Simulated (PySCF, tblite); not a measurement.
# C5H8O2: a rotation path, then NMR shifts on frames, part 2 of 2

tblite 0.8.0 and PySCF 2.14.0. Atoms count from 0.

### Step 5. Shielding tensors: image 5, PBE0/pcSseg-1

Job settings and geometry (Å):

```
{"job": {"kind": "nmr", "xc": "PBE0", "basis": "pcSseg-1", "pop": false}, "charge": 0, "multiplicity": 1}
C     -2.345700     0.246200    -0.207900
C     -1.291300    -0.585700    -0.857800
C     -0.023400    -0.714500    -0.499800
C      0.657600    -0.039900     0.657000
C      2.001600     0.503300     0.236400
O      2.204900     1.244300    -0.685700
O      2.987100     0.057100     1.029800
H     -1.953900     0.867500     0.591500
H     -2.817600     0.888300    -0.950500
H     -3.119200    -0.401100     0.205900
H     -1.639800    -1.151100    -1.712700
H      0.618100    -1.372400    -1.070500
H      0.814300    -0.747300     1.474600
H      0.060000     0.796600     1.021200
H      3.842900     0.416600     0.746700
```

Level: GIAO PBE0/pcSseg-1 NMR shielding, non-relativistic, gas phase.

What it wrote:

```text
coarse grid: 12568 points
cycle   1  E = -345.1298468751  dE =  1.058e+00  |g| = 9.379e-01  |ddm| = 3.402e+00
cycle   2  E = -344.8171422500  dE =  3.127e-01  |g| = 1.613e+00  |ddm| = 1.704e+00
cycle   3  E = -345.2826143386  dE = -4.655e-01  |g| = 2.949e-01  |ddm| = 1.220e+00
cycle   4  E = -345.2984645078  dE = -1.585e-02  |g| = 7.420e-02  |ddm| = 2.230e-01
cycle   5  E = -345.2992876229  dE = -8.231e-04  |g| = 2.310e-02  |ddm| = 5.125e-02
cycle   6  E = -345.2994043646  dE = -1.167e-04  |g| = 4.709e-03  |ddm| = 1.958e-02
cycle   7  E = -345.2994085160  dE = -4.151e-06  |g| = 1.704e-03  |ddm| = 4.385e-03
final grid: 121432 points
cycle   8  E = -345.3613867381  dE = -1.929e-05  |g| = 1.261e-02  |ddm| = 2.286e-02
cycle   9  E = -345.3613381873  dE =  4.855e-05  |g| = 2.045e-02  |ddm| = 2.169e-02
cycle  10  E = -345.3614167583  dE = -7.857e-05  |g| = 2.865e-03  |ddm| = 1.408e-02
cycle  11  E = -345.3614183980  dE = -1.640e-06  |g| = 3.806e-04  |ddm| = 2.026e-03
cycle  12  E = -345.3614184199  dE = -2.183e-08  |g| = 1.373e-04  |ddm| = 2.885e-04
cycle  13  E = -345.3614184236  dE = -3.738e-09  |g| = 3.796e-05  |ddm| = 1.191e-04
cycle  14  E = -345.3614184239  dE = -3.012e-10  |g| = 1.446e-05  |ddm| = 3.863e-05
converged SCF energy = -345.3614184239

GIAO shielding tensors (ppm)
atom      isotropic    diamagn.    paramagn.     s11        s22        s33       span
  0 C      171.048     248.431     -77.383    153.668    175.787    183.690     30.022
  1 C       51.078     255.449    -204.372    -63.153     56.613    159.773    222.925
  2 C       56.654     256.364    -199.710    -54.445     70.693    153.713    208.158
  3 C      152.486     248.218     -95.732    134.202    148.867    174.390     40.188
  4 C        9.406     251.575    -242.170    -96.235     48.891     75.561    171.796
  5 O     -104.464     402.923    -507.387   -350.635   -238.716    275.959    626.594
  6 O      114.817     389.091    -274.274    -33.220    128.550    249.120    282.340
  7 H       29.674      31.499      -1.825     25.217     30.769     33.037      7.820
  8 H       29.948      28.503       1.445     26.094     27.343     36.406     10.312
  9 H       30.033      28.140       1.893     26.107     27.319     36.673     10.566
 10 H       25.725      31.316      -5.591     23.329     25.315     28.530      5.201
 11 H       26.090      32.410      -6.320     23.503     25.420     29.347      5.844
 12 H       28.649      30.447      -1.798     23.800     28.678     33.467      9.667
 13 H       28.273      31.538      -3.265     24.514     28.705     31.600      7.086
 14 H       25.669      28.619      -2.950     19.794     23.277     33.934     14.140
```

Wall time 46 s (1 thread, shared host).

In short: δ C4 177.5, C1 135.8, C2 130.3, C3 34.4, H14 6.05, H10 5.99 ppm.

### Step 6. NMR shieldings: image 6, PBE0/pcSseg-1

Job settings and geometry (Å):

```
{"job": {"kind": "nmr", "xc": "PBE0", "basis": "pcSseg-1", "pop": false}, "charge": 0, "multiplicity": 1}
C     -2.322400     0.227700    -0.312700
C     -1.208600    -0.631200    -0.810900
C      0.028400    -0.708300    -0.346200
C      0.611100     0.071300     0.800700
C      1.953100     0.624900     0.390400
O      2.180100     1.766900     0.098400
O      2.897900    -0.325400     0.368700
H     -1.998800     0.928500     0.450100
H     -2.756500     0.786900    -1.140400
H     -3.108200    -0.401400     0.106400
H     -1.480800    -1.271200    -1.640900
H      0.723300    -1.400100    -0.803100
H      0.764200    -0.602500     1.647300
H     -0.032500     0.897700     1.094800
H      3.745300     0.044300     0.075500
```

Level: GIAO PBE0/pcSseg-1 NMR shielding, non-relativistic, gas phase.

What it wrote:

```text
coarse grid: 12568 points
cycle   1  E = -345.1331641636  dE =  1.059e+00  |g| = 9.347e-01  |ddm| = 3.399e+00
cycle   2  E = -344.8266757845  dE =  3.065e-01  |g| = 1.601e+00  |ddm| = 1.634e+00
cycle   3  E = -345.2842485791  dE = -4.576e-01  |g| = 2.924e-01  |ddm| = 1.167e+00
cycle   4  E = -345.3000232463  dE = -1.577e-02  |g| = 7.332e-02  |ddm| = 2.255e-01
cycle   5  E = -345.3008434493  dE = -8.202e-04  |g| = 2.242e-02  |ddm| = 5.076e-02
cycle   6  E = -345.3009535933  dE = -1.101e-04  |g| = 4.349e-03  |ddm| = 1.850e-02
cycle   7  E = -345.3009574556  dE = -3.862e-06  |g| = 1.066e-03  |ddm| = 3.931e-03
final grid: 121432 points
cycle   8  E = -345.3624972811  dE = -2.403e-05  |g| = 1.221e-02  |ddm| = 2.596e-02
cycle   9  E = -345.3624545543  dE =  4.273e-05  |g| = 1.955e-02  |ddm| = 2.035e-02
cycle  10  E = -345.3625252448  dE = -7.069e-05  |g| = 2.960e-03  |ddm| = 1.303e-02
cycle  11  E = -345.3625269518  dE = -1.707e-06  |g| = 3.500e-04  |ddm| = 2.014e-03
cycle  12  E = -345.3625269699  dE = -1.809e-08  |g| = 1.380e-04  |ddm| = 2.761e-04
cycle  13  E = -345.3625269738  dE = -3.943e-09  |g| = 1.814e-05  |ddm| = 1.086e-04
cycle  14  E = -345.3625269739  dE = -6.878e-11  |g| = 4.406e-06  |ddm| = 2.216e-05
converged SCF energy = -345.3625269739

GIAO shielding tensors (ppm)
atom      isotropic    diamagn.    paramagn.     s11        s22        s33       span
  0 C      170.704     248.273     -77.569    153.137    175.423    183.552     30.414
  1 C       51.352     255.219    -203.866    -61.067     55.869    159.255    220.322
  2 C       56.845     257.275    -200.430    -50.600     73.482    147.652    198.252
  3 C      148.968     247.175     -98.207    133.513    141.890    171.502     37.989
  4 C       11.281     251.055    -239.774    -93.293     50.211     76.924    170.217
  5 O     -111.608     400.667    -512.275   -351.049   -232.034    248.261    599.310
  6 O      127.258     391.340    -264.082    -18.885    145.630    255.031    273.916
  7 H       29.622      31.393      -1.771     25.062     30.657     33.146      8.084
  8 H       29.950      28.504       1.446     26.186     27.332     36.331     10.144
  9 H       30.015      28.087       1.928     26.020     27.422     36.603     10.583
 10 H       25.749      31.515      -5.767     23.204     25.433     28.608      5.404
 11 H       25.828      32.538      -6.710     22.749     24.986     29.749      7.000
 12 H       28.618      29.540      -0.922     25.224     27.654     32.975      7.750
 13 H       28.394      31.815      -3.421     24.558     29.071     31.552      6.995
 14 H       25.731      29.216      -3.485     20.057     23.184     33.952     13.895
```

Wall time 44 s (1 thread, shared host).

Key values: δ C4 175.6, C1 135.6, C2 130.1, C3 38.0, H14 5.99, H10 5.97 ppm.

### Step 7. NMR shieldings: image 8, PBE0/pcSseg-1

Job settings and geometry (Å):

```
{"job": {"kind": "nmr", "xc": "PBE0", "basis": "pcSseg-1", "pop": false}, "charge": 0, "multiplicity": 1}
C     -1.895200     0.513700    -0.503000
C     -1.144000    -0.763800    -0.671000
C     -0.053300    -1.133400    -0.016600
C      0.647400    -0.318200     1.041900
C      1.526600     0.690600     0.342300
O      1.237200     1.833700     0.114000
O      2.690700     0.151700    -0.041500
H     -1.362600     1.219900     0.125000
H     -2.053500     0.973800    -1.477300
H     -2.876700     0.314600    -0.071200
H     -1.561500    -1.443800    -1.403000
H      0.416900    -2.077400    -0.252100
H      1.271600    -0.967100     1.653900
H     -0.069600     0.213000     1.666300
H      3.221600     0.800500    -0.529600
```

Method: GIAO PBE0/pcSseg-1 NMR shielding, non-relativistic, gas phase.

What it wrote:

```text
coarse grid: 12568 points
cycle   1  E = -345.1344581161  dE =  1.056e+00  |g| = 9.316e-01  |ddm| = 3.389e+00
cycle   2  E = -344.8349691668  dE =  2.995e-01  |g| = 1.588e+00  |ddm| = 1.624e+00
cycle   3  E = -345.2839690375  dE = -4.490e-01  |g| = 2.922e-01  |ddm| = 1.162e+00
cycle   4  E = -345.2997757607  dE = -1.581e-02  |g| = 7.224e-02  |ddm| = 2.224e-01
cycle   5  E = -345.3005659037  dE = -7.901e-04  |g| = 2.282e-02  |ddm| = 4.861e-02
cycle   6  E = -345.3006794627  dE = -1.136e-04  |g| = 4.494e-03  |ddm| = 1.880e-02
cycle   7  E = -345.3006836980  dE = -4.235e-06  |g| = 1.048e-03  |ddm| = 4.253e-03
final grid: 121432 points
cycle   8  E = -345.3627661260  dE = -3.194e-05  |g| = 1.225e-02  |ddm| = 2.959e-02
cycle   9  E = -345.3627244922  dE =  4.163e-05  |g| = 1.943e-02  |ddm| = 2.039e-02
cycle  10  E = -345.3627947857  dE = -7.029e-05  |g| = 2.902e-03  |ddm| = 1.288e-02
cycle  11  E = -345.3627964014  dE = -1.616e-06  |g| = 4.070e-04  |ddm| = 1.967e-03
cycle  12  E = -345.3627964266  dE = -2.514e-08  |g| = 1.594e-04  |ddm| = 3.331e-04
cycle  13  E = -345.3627964318  dE = -5.288e-09  |g| = 2.721e-05  |ddm| = 1.276e-04
cycle  14  E = -345.3627964320  dE = -1.362e-10  |g| = 1.059e-05  |ddm| = 3.060e-05
converged SCF energy = -345.3627964320

GIAO shielding tensors (ppm)
atom      isotropic    diamagn.    paramagn.     s11        s22        s33       span
  0 C      170.390     249.218     -78.828    153.258    174.459    183.452     30.194
  1 C       45.754     256.015    -210.261    -71.405     50.033    158.635    230.039
  2 C       59.607     255.786    -196.179    -49.951     75.447    153.325    203.276
  3 C      150.670     249.398     -98.728    132.389    143.129    176.492     44.102
  4 C       11.411     251.295    -239.884    -92.563     49.829     76.968    169.531
  5 O      -91.902     402.793    -494.695   -307.532   -215.941    247.767    555.300
  6 O      125.082     391.598    -266.515    -14.761    140.502    249.506    264.268
  7 H       28.951      31.985      -3.034     24.157     29.596     33.100      8.943
  8 H       30.015      29.495       0.520     26.701     27.344     36.000      9.299
  9 H       30.056      28.510       1.546     26.148     27.309     36.710     10.561
 10 H       25.581      31.320      -5.739     23.372     25.162     28.208      4.836
 11 H       25.802      32.028      -6.226     22.992     26.033     28.382      5.390
 12 H       28.678      29.736      -1.059     25.874     27.190     32.969      7.095
 13 H       28.445      31.209      -2.764     25.853     27.860     31.622      5.769
 14 H       25.914      30.312      -4.398     20.440     23.157     34.147     13.707
```

Run time: 44 s. Hardware: 1 thread, shared host.

Key values: δ C4 175.5, C1 141.2, C2 127.3, C3 36.3, H10 6.14, H11 5.91 ppm.

### Step 8. Side by side: NMR shifts

Shifts (ppm) of some atoms, chosen among heavy atoms and hydrogens apart, with basis size and wall time:

```
  frame     C1     C2    C3   H11    H7     O5     O6  functions  time
image 0  133.7  130.6  34.2  6.13  1.97  429.3  216.1        159  60 s
image 2  134.0  129.7  32.4  6.07  1.91  439.5  209.4        159  44 s
image 5  135.8  130.3  34.4  5.63  2.04  440.5  221.3        159  46 s
image 6  135.6  130.1  38.0  5.89  2.10  447.7  208.8        159  44 s
image 8  141.2  127.3  36.3  5.91  2.77  428.0  211.0        159  44 s
```

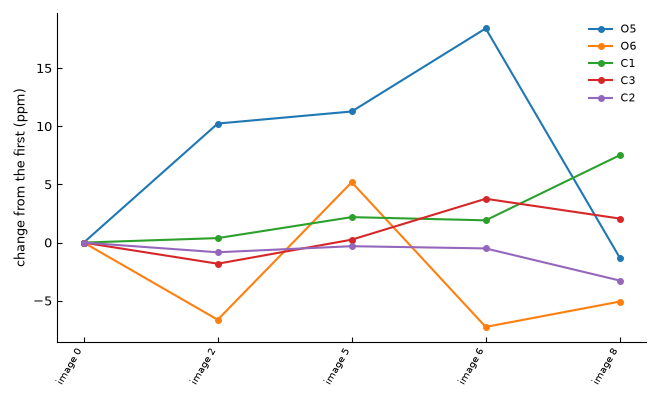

How five of the tabulated atoms move from run to run.

### Step 9. Results

What follows sums up all 2 parts.

| quantity | value |
| --- | --- |
| lowest and highest image | -0.027 and 0.027 eV |
| 13C shifts against TMS (PBE0/pcSseg-1, image 0) | 176.6, 133.7, 130.6, 34.2, 16.4 ppm |
| 1H shifts against TMS (PBE0/pcSseg-1, image 0) | 6.13, 6.04, 5.92, 3.47, 2.96, 1.97, 1.71, 1.70 ppm |
| 17O shifts against H2O (PBE0/pcSseg-1, image 0) | 429.3, 216.1 ppm |
| surface potential, least and greatest | -1.62 V and 2.34 V |
| range of the shift of O5 | 428.0 to 447.7 ppm |

In words: The band dips 0.6 kcal/mol below its start, so the start is not the lowest point of the turn; from the lowest image the climb to the highest is 1.2 kcal/mol (GFN2-xTB, rough). Shifts at one fixed geometry are not the observed spectrum, which averages over the motion. In the first frame run (image 0): The largest span, 624 ppm, is at O5, where the paramagnetic term is -495 ppm. Across the 5 runs the shift of O5 moves most, between 428.0 (image 8) and 447.7 ppm (image 6).
